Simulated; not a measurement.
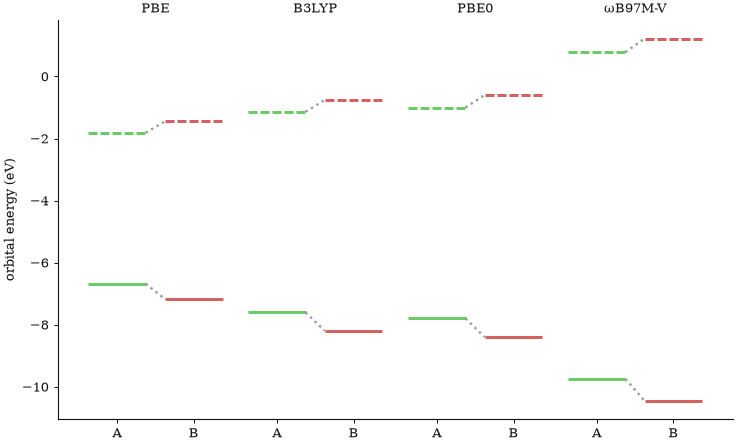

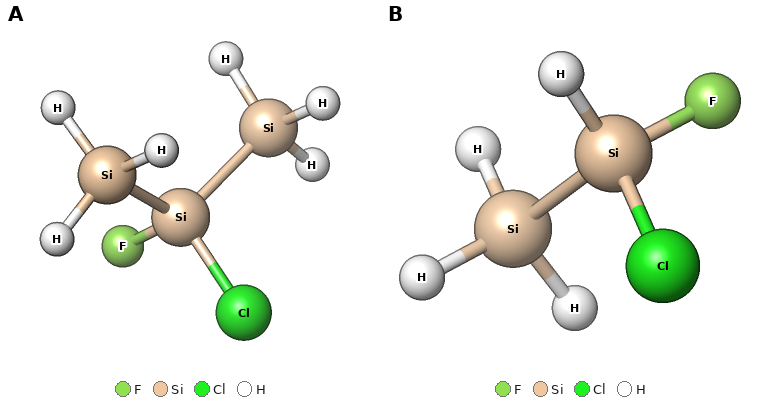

One change: A, Si₃H₆ClF (SMILES F[Si]([SiH3])([SiH3])Cl), becomes B, Si₂H₄ClF (SMILES F[Si@@H]([SiH3])Cl). SiH₃ on Si is replaced by H. HOMO (solid) and LUMO (dashed) computed in def2-TZVPP at PBE0-D4/def2-TZVP geometries, both minima by their frequencies, gas phase. Empty levels above zero depend strongly on the basis.

What does the change do to HOMO and LUMO?

Answer. PBE: the HOMO falls by 0.50 eV, the LUMO rises by 0.37 eV, and the separation goes from 4.86 to 5.72 eV. B3LYP: the HOMO falls by 0.59 eV, the LUMO rises by 0.38 eV, and the separation goes from 6.47 to 7.44 eV. PBE0: the HOMO falls by 0.60 eV, the LUMO rises by 0.41 eV, and the separation goes from 6.80 to 7.81 eV. ωB97M-V: the HOMO falls by 0.71 eV, the LUMO rises by 0.44 eV, and the separation goes from 10.53 to 11.68 eV.

Do the functionals agree on the effect?

Answer. They agree on the direction for both levels; the HOMO shift lies between −0.71 and −0.50 eV and the LUMO shift between 0.37 and 0.44 eV, while the separations themselves differ by up to 6.0 eV between functionals.
